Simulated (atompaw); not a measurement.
# How the radius of the compensation charge shapes a PAW (atompaw) potential for P

One potential is built and tested. Then the radius of the compensation charge is changed, to learn what it costs or gains.

The numbers are computed with atompaw 4.2.0.5 (PBE, scalar-relativistic, spin-unpolarised reference atom).

**1. Settings**

The settings as typed:

- element: phosphorus (P, Z = 15)
- type: PAW
- frozen core: [Ne]
- valence charge: 5
- reference configuration: 3s2 3p3
- partial waves: 3s (bound): rc 2.15 bohr; 3s channel at 0.35 Ry: rc 2.15 bohr; 3p (bound): rc 2.15 bohr; 3p channel at 0.75 Ry: rc 2.15 bohr; 3d channel at 0.3 Ry: rc 1.65 bohr; 3d channel at 0.95 Ry: rc 2.15 bohr
- local potential: troulliermartins scheme with l = 3 at 1 Ry, radius 2.05 bohr
- core correction: smooth core density matched at 1.70 bohr
- augmentation charge: besselshape compensation charge, radius 1.08 bohr; PAW radius 2.15 bohr; waves and projectors: custom polynom2 7 10 vanderbiltortho

The nodes and maxima of the atom's own shells, from an earlier all-electron run, set the scale for the radii.

All-electron outer shells of the reference configuration (PBE, scalar-relativistic, ld1.x):

```csv
shell,level (eV),outermost node (bohr),outermost maximum (bohr)
2s,-173.99,0.14,0.42
2p,-124.49,–,0.36
3s,-13.97,0.65,1.58
3p,-5.51,0.64,1.83
```

**2. The first potential**

The input, P.input:

```
P 15
GGA-PBE scalarrelativistic loggrid 1500 logderivrange -3 5 201
3 3 0 0 0 0
3 1 3
0 0 0
c
c
v
c
v
2
2.15 1.08 2.05 1.70
y
0.35
n
y
0.75
n
y
0.3
y
0.95
n
custom polynom2 7 10 vanderbiltortho besselshape
3 1 troulliermartins
2.15
2.15
2.15
2.15
1.65
2.15
PWSCFOUT
UPFDX 0.0125d0 UPFXMIN -7.d0 UPFZMESH 15.d0
END
```

Command:

```
atompaw < P.input > P.log
```

What the program wrote to the file P (summary file):

```text
 Completed calculations for P (AE)

 Exchange-correlation type: GGA, Perdew-Burke-Ernzerhof

 Radial integration grid is logarithmic 
 r0 =   5.3031253E-04 h =   7.9546880E-03   n =      1500 rmax =   8.0000000E+01

 Scalar relativistic calculation

 AEatom converged in  32 iterations
   nz     =  15.00
   delta  =       8.970348567620E-17

 All Electron Orbital energies:         
  n  l      occupancy      energy
  1  0      2.0000000E+00 -1.5318380E+02
  2  0      2.0000000E+00 -1.2788127E+01
  3  0      2.0000000E+00 -1.0267284E+00
  2  1      6.0000000E+00 -9.1500967E+00
  3  1      3.0000000E+00 -4.0474358E-01

 Total energy
   Total                    :     -683.80432759913162

 ---
 Completed calculations for P (SC)

 Exchange-correlation type: GGA, Perdew-Burke-Ernzerhof

 Radial integration grid is logarithmic 
 r0 =   5.3031253E-04 h =   7.9546880E-03   n =      1500 rmax =   8.0000000E+01

 Scalar relativistic calculation

 SCatom converged in   1 iterations
   nz     =  15.00
   delta  =       4.189078590474E-17

 Valence Electron Orbital energies:         
  n  l      occupancy      energy
   3  0      2.0000000E+00 -1.0267284E+00
   3  1      3.0000000E+00 -4.0474358E-01

 Total energy
   Total                    :     -683.80432760087933
   Valence                  :      -55.14064072563057

 PAW parameters: 
       lmax =            2
         rc =    2.1605428093420294     
        irc =         1046
   rc_shape =    1.0811839452561047     
    rc_vloc =    2.0598215721874849     
    rc_core =    1.7017424446380727     
   Vloc: Norm-conserving Troullier-Martins with l= 3;e=   1.0000E+00
   Projector type: improved polynomial pseudization + Vanderbilt ortho.
   Bessel compensation charge shape zeroed at   1.0812E+00

 Number of basis functions     6
 No.   n  nodes  l      Energy         Cp coeff         Occ
  1    3    2    0   -0.1026728E+01  0.9320871E+02  0.2000000E+01
  2  999    3    0    0.3500000E+00  0.3120948E+00  0.0000000E+00
  3    3    1    1   -0.4047436E+00  0.2428755E+03  0.3000000E+01
  4  999    2    1    0.7500000E+00  0.1285451E+02  0.0000000E+00
  5  999    0    2    0.3000000E+00  0.1717256E+03  0.0000000E+00
  6  999    1    2    0.9500000E+00  0.7053462E+02  0.0000000E+00

 Eigenvalues of overlap operator (in the basis of projectors):
    1        2.29023772E-03
    2        2.18949391E-01
    3        8.75373267E-01
    4        8.05591688E+01
    5        2.65358512E+02
    6        1.65359935E+04

 Orbital leakage outside PAW augmentation regions
   orb  is_core?  %out_of_sphere
   1 0    T          -0.00
   2 0    T           0.00
   3 0    F          31.03
   2 1    T           0.01
   3 1    F          51.32

 Summary of PAW energies
   Total valence energy     :    -55.14065124031551
   Smooth energy            :     34.03082921122660
   One center               :    -89.17148045154211
   Smooth kinetic           :      4.75312884613717
   Vloc energy              :      1.49186297756702
   Smooth exch-corr         :     -3.53452869566382
   One-center xc            :    -42.45013817744850

  Detected negative values for pseudo core + nhat
    which may cause trouble 
  Please try reducing rc_core and or adjusting compensation charge shape
```

Run time: 1.9 s. Hardware: 1 thread of Intel Xeon Platinum 8375C at 2.90GHz, shared host.

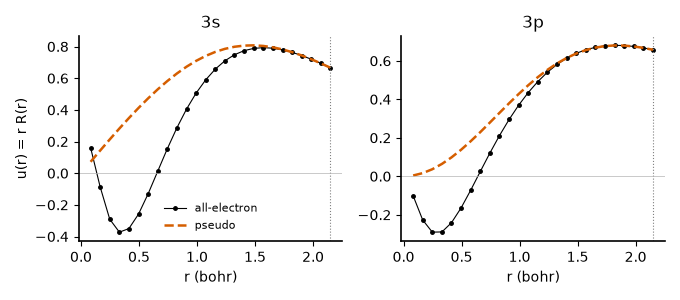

All-electron and pseudo partial waves (3s, 3p), with the matching radii dotted. The curves join 26 sampled radii.

**3. Logarithmic derivatives**

Taken from the files of the generation run. The phase is arctan(r·u′/u) with u = r·R, unwrapped, with energies in Ry. A pole is an energy at which the radial function vanishes at the test radius. The pseudo phase is shifted by a multiple of π to meet the all-electron one at the reference energy. Levels narrower than the energy grid can be missing from the poles. The last column is the largest difference on the grid between −1 and +1 Ry.

| channel | radius (bohr) | reference (Ry) | poles AE | poles PS | window around the reference with phases within 0.05 rad (Ry) | largest difference near zero (rad) |
| --- | --- | --- | --- | --- | --- | --- |
| s | 2.16 | -1.03 | 0.54 | 0.54 | below 4.6 | 0.000 |
| p | 2.16 | -0.40 | 1.57 | 1.57 | the whole range | 0.000 |
| d | 2.16 | 0.30 | 2.70 | 2.71 | below 4.6 | 0.000 |

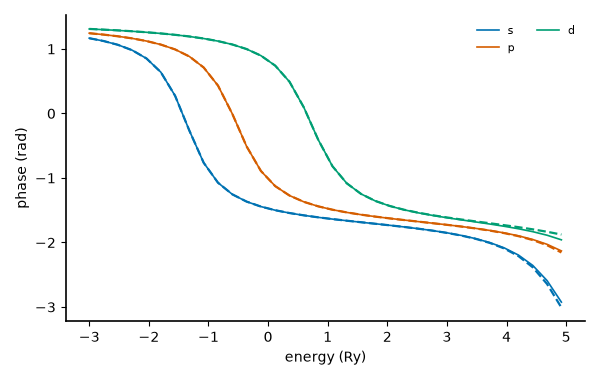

Phases by channel: all-electron solid, pseudo dashed.

**4. Cutoff and ghost test in a Bessel basis**

This step uses the generator's waves and projectors in a separate script. Basis: spherical Bessel functions vanishing at 20 bohr, q² up to the cutoff; potential fixed at the reference.

All-electron valence levels (Ry): 3s -1.0267, 3p -0.4047. The lowest levels of each channel (Ry) by cutoff; the last column sums, over occupied levels, occupation times the distance from the level at 400 Ry. A positive value is a state of the box, at any cutoff.

```tsv
cutoff (Ry)	s #1	p #1	d #1	f #1	Σ f·Δε (mRy)
8	-1.0263	-0.3998	0.0645	0.1141	15.8
10	-1.0265	-0.4036	0.0641	0.1141	3.8
12	-1.0266	-0.4046	0.0638	0.1141	0.7
15	-1.0267	-0.4047	0.0636	0.1141	0.1
18	-1.0267	-0.4047	0.0635	0.1141	0.1
400	-1.0267	-0.4047	0.0635	0.1141	0.0
```

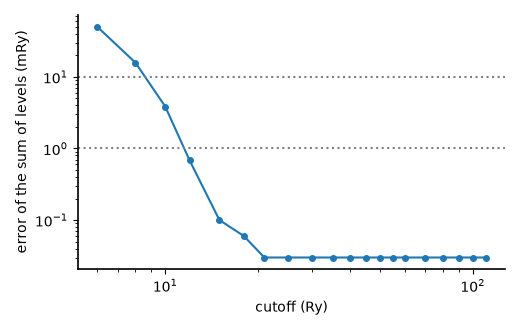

Occupation-weighted error of the valence levels against the cutoff; the dotted lines mark 10 and 1 mRy.

The sum stays within 10 mRy from 10 Ry and within 1 mRy from 12 Ry. The sum leaves out empty levels, which can need more. Ghost test: no level below the all-electron spectrum of its channel (s, p, d, f tested).

**5. Variant: radius of the compensation charge (bohr) = 1.34**

Changes to P.input since step 2:

```diff
@@ -11,3 +11,3 @@
 2
-2.15 1.08 2.05 1.70
+2.15 1.34 2.05 1.70
 y
```

Command:

```
atompaw < P.input > P.log
```

What the program wrote to the file P (summary file):

```text
 Completed calculations for P (AE)

 Exchange-correlation type: GGA, Perdew-Burke-Ernzerhof

 Radial integration grid is logarithmic 
 r0 =   5.3031253E-04 h =   7.9546880E-03   n =      1500 rmax =   8.0000000E+01

 Scalar relativistic calculation

 AEatom converged in  32 iterations
   nz     =  15.00
   delta  =       8.970348567620E-17

[... all-electron levels as in step 2 ...]

 Total energy
   Total                    :     -683.80432759913162

 ---
 Completed calculations for P (SC)

 Exchange-correlation type: GGA, Perdew-Burke-Ernzerhof

 Radial integration grid is logarithmic 
 r0 =   5.3031253E-04 h =   7.9546880E-03   n =      1500 rmax =   8.0000000E+01

 Scalar relativistic calculation

 SCatom converged in   1 iterations
   nz     =  15.00
   delta  =       4.189078590474E-17

 Valence Electron Orbital energies:         
  n  l      occupancy      energy
   3  0      2.0000000E+00 -1.0267284E+00
   3  1      3.0000000E+00 -4.0474358E-01

 Total energy
   Total                    :     -683.80432760087933
   Valence                  :      -55.14064072563057

 PAW parameters: 
       lmax =            2
         rc =    2.1605428093420294     
        irc =         1046
   rc_shape =    1.3403463614097242     
    rc_vloc =    2.0598215721874849     
    rc_core =    1.7017424446380727     
   Vloc: Norm-conserving Troullier-Martins with l= 3;e=   1.0000E+00
   Projector type: improved polynomial pseudization + Vanderbilt ortho.
   Bessel compensation charge shape zeroed at   1.3403E+00

 Number of basis functions     6
 No.   n  nodes  l      Energy         Cp coeff         Occ
  1    3    2    0   -0.1026728E+01  0.9320871E+02  0.2000000E+01
  2  999    3    0    0.3500000E+00  0.3120948E+00  0.0000000E+00
  3    3    1    1   -0.4047436E+00  0.2428755E+03  0.3000000E+01
  4  999    2    1    0.7500000E+00  0.1285451E+02  0.0000000E+00
  5  999    0    2    0.3000000E+00  0.1717256E+03  0.0000000E+00
  6  999    1    2    0.9500000E+00  0.7053462E+02  0.0000000E+00

 Eigenvalues of overlap operator (in the basis of projectors):
    1        2.29023772E-03
    2        2.18949391E-01
    3        8.75373267E-01
    4        8.05591688E+01
    5        2.65358512E+02
    6        1.65359935E+04

 Orbital leakage outside PAW augmentation regions
   orb  is_core?  %out_of_sphere
   1 0    T          -0.00
   2 0    T           0.00
   3 0    F          31.03
   2 1    T           0.01
   3 1    F          51.32

 Summary of PAW energies
   Total valence energy     :    -55.14065197323700
   Smooth energy            :     23.36843598567145
   One center               :    -78.50908795890845
   Smooth kinetic           :      4.75312884613717
   Vloc energy              :      1.04387607475650
   Smooth exch-corr         :     -3.53452869566382
   One-center xc            :    -42.45013817744850

  Detected negative values for pseudo core + nhat
    which may cause trouble 
  Please try reducing rc_core and or adjusting compensation charge shape
```

Wall time 1.9 s (1 thread of Intel Xeon Platinum 8375C at 2.90GHz, shared host).

Against the first potential, the loose cutoff stays at 10 Ry and there is no bound ghost. The cutoff and ghost tests hold the potential at its reference, so a core or compensation setting can't move them.

**6. Variant: radius of the compensation charge (bohr) = 1.58**

Changes to P.input since step 5:

```diff
@@ -11,3 +11,3 @@
 2
-2.15 1.34 2.05 1.70
+2.15 1.58 2.05 1.70
 y
```

Command:

```
atompaw < P.input > P.log
```

What the program wrote to the file P (summary file):

```text
 Completed calculations for P (AE)

 Exchange-correlation type: GGA, Perdew-Burke-Ernzerhof

 Radial integration grid is logarithmic 
 r0 =   5.3031253E-04 h =   7.9546880E-03   n =      1500 rmax =   8.0000000E+01

 Scalar relativistic calculation

 AEatom converged in  32 iterations
   nz     =  15.00
   delta  =       8.970348567620E-17

[... all-electron levels as in step 2 ...]

 Total energy
   Total                    :     -683.80432759913162

 ---
 Completed calculations for P (SC)

 Exchange-correlation type: GGA, Perdew-Burke-Ernzerhof

 Radial integration grid is logarithmic 
 r0 =   5.3031253E-04 h =   7.9546880E-03   n =      1500 rmax =   8.0000000E+01

 Scalar relativistic calculation

 SCatom converged in   1 iterations
   nz     =  15.00
   delta  =       4.189078590474E-17

 Valence Electron Orbital energies:         
  n  l      occupancy      energy
   3  0      2.0000000E+00 -1.0267284E+00
   3  1      3.0000000E+00 -4.0474358E-01

 Total energy
   Total                    :     -683.80432760087933
   Valence                  :      -55.14064072563057

 PAW parameters: 
       lmax =            2
         rc =    2.1605428093420294     
        irc =         1046
   rc_shape =    1.5841331878893765     
    rc_vloc =    2.0598215721874849     
    rc_core =    1.7017424446380727     
   Vloc: Norm-conserving Troullier-Martins with l= 3;e=   1.0000E+00
   Projector type: improved polynomial pseudization + Vanderbilt ortho.
   Bessel compensation charge shape zeroed at   1.5841E+00

 Number of basis functions     6
 No.   n  nodes  l      Energy         Cp coeff         Occ
  1    3    2    0   -0.1026728E+01  0.9320871E+02  0.2000000E+01
  2  999    3    0    0.3500000E+00  0.3120948E+00  0.0000000E+00
  3    3    1    1   -0.4047436E+00  0.2428755E+03  0.3000000E+01
  4  999    2    1    0.7500000E+00  0.1285451E+02  0.0000000E+00
  5  999    0    2    0.3000000E+00  0.1717256E+03  0.0000000E+00
  6  999    1    2    0.9500000E+00  0.7053462E+02  0.0000000E+00

 Eigenvalues of overlap operator (in the basis of projectors):
    1        2.29023772E-03
    2        2.18949391E-01
    3        8.75373267E-01
    4        8.05591688E+01
    5        2.65358512E+02
    6        1.65359935E+04

 Orbital leakage outside PAW augmentation regions
   orb  is_core?  %out_of_sphere
   1 0    T          -0.00
   2 0    T           0.00
   3 0    F          31.03
   2 1    T           0.01
   3 1    F          51.32

 Summary of PAW energies
   Total valence energy     :    -55.14065145443359
   Smooth energy            :     16.55035735933668
   One center               :    -71.69100881377027
   Smooth kinetic           :      4.75312884613717
   Vloc energy              :      0.53444069699432
   Smooth exch-corr         :     -3.53452869566382
   One-center xc            :    -42.45013817744850

  Detected negative values for pseudo core + nhat
    which may cause trouble 
  Please try reducing rc_core and or adjusting compensation charge shape
```

It took 1.9 s on 1 thread of Intel Xeon Platinum 8375C at 2.90GHz, shared host.

Compared with the first run, the loose cutoff stays at 10 Ry and there is no bound ghost. The cutoff and ghost tests hold the potential at its reference, so a core or compensation setting can't move them.

**7. Comparison**

Cutoffs, loose and tight: the cutoffs (Ry, on a coarse ladder) from which the occupation-weighted sum of valence levels, in a spherical-Bessel basis at the reference potential, stays within 10 and 1 mRy of its value at 400 Ry; empty and scattering waves don't count. The number of plane waves in a given cell goes as the cutoff to the power 3/2; it is given for the loose cutoff, relative to the first potential. The phase difference is the largest within 1 Ry of zero, over the channels with partial waves.

```tsv
radius of the compensation charge (bohr)	outcome	cutoff, loose	cutoff, tight	plane waves, relative	bound ghosts	phase difference near zero (rad)	lowest overlap eigenvalue (Bessel basis)
1.08 (first)	generated, no UPF (negative core plus compensation charge)	10 Ry	12 Ry	1.00	none	0.000	0.183
1.34	generated, no UPF (negative core plus compensation charge)	10 Ry	12 Ry	1.00	none	0.000	0.183
1.58	generated, no UPF (negative core plus compensation charge)	10 Ry	12 Ry	1.00	none	0.000	0.183
```

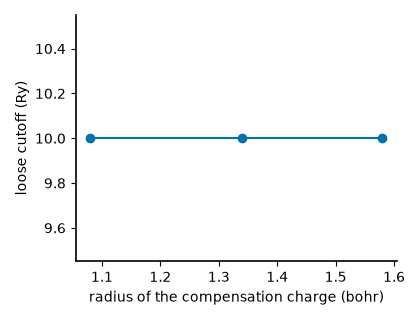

The series at a glance.

**Reading.** The loose cutoff is 10 Ry at 1.08, 10 Ry at 1.34 and 10 Ry at 1.58. The cutoffs concern the waves at a fixed potential, which this setting can't move; it bears on the density and its cutoff, which were not tested.

The first potential by itself. By its cutoff, 10 Ry for the looser tolerance, it is soft on the atom at that tolerance. The slowest level is 3p: taken alone it needs 12 Ry to come within 1 mRy, against 6 Ry or less for 3s. The Bessel-basis test finds no level below the valence levels. Near zero energy the phases of the channels with partial waves agree within 0.001 rad.
